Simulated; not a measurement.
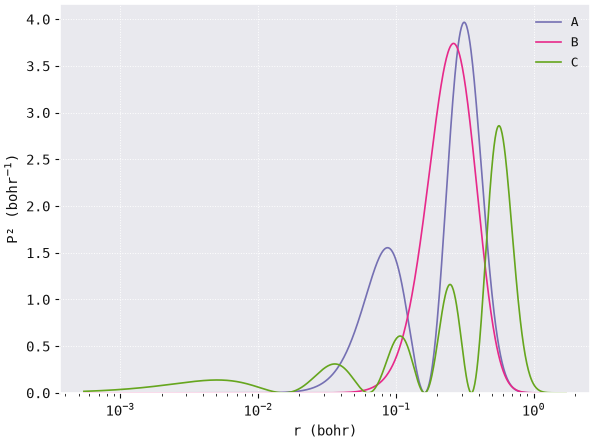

The uranium ion U⁴⁰⁺; electrons: [Ar] 3d10 4s2 4p4 4d10 4f6 5s2 (high spin). Computed with the in-house radial solver: scalar-relativistic Kohn-Sham, LDA (Slater exchange, Perdew-Wang correlation), spin-polarised, spherical densities, point nucleus.

```
Z 92
configuration [Ar] 3d10 4s2 4p4 4d10 4f6 5s2
relativity scalar-relativistic
functional lda,pw
spin polarised
nucleus point
c 137.035999084
```

The plot shows the radial probability densities P² of 4f up, 5s up and 4d up.

> Which curve belongs to which orbital?

A is 4d up; B is 4f up; C is 5s up. 4f up: outer maximum at 0.262 bohr, ⟨r⟩ = 0.308 bohr, 0 nodes, eigenvalue −1850 eV; 4d up: outer maximum at 0.313 bohr, ⟨r⟩ = 0.329 bohr, 1 node, eigenvalue −2186 eV; 5s up: outer maximum at 0.559 bohr, ⟨r⟩ = 0.554 bohr, 4 nodes, eigenvalue −1519 eV.

The run behind this took 0.25 s on one thread (processor not recorded).
